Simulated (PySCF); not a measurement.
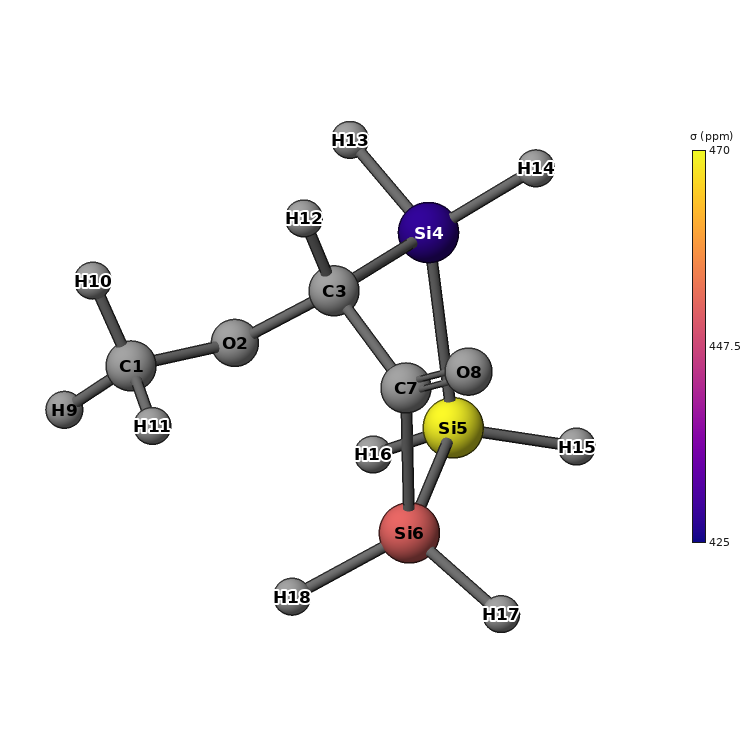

Atoms are coloured by their isotropic NMR shieldings (Si only, the others grey). The geometry was computed by an optimisation with GFN2-xTB. No frequency run is at hand to confirm it as a minimum. Method: GIAO PBE0/pcSseg-1 NMR shielding, non-relativistic, gas phase (PySCF 2.14.0).

List the isotropic NMR shieldings of the Si atoms.

| atom | σ (ppm) |
| --- | --- |
| Si4 | 428.0 |
| Si5 | 469.1 |
| Si6 | 452.0 |

The geometry is semi-empirical. Around Si such bond lengths and angles can be off by a tenth of an ångström or more and by several degrees, and values that hang on the shape move with them.

Cost: the PBE0/pcSseg-1 NMR shielding run behind this (18 atoms in its input) needed 41 s of wall time on one thread of Arm Neoverse V1, with a peak memory of 0.95 GiB. The host was shared with other jobs, which can slow a run.
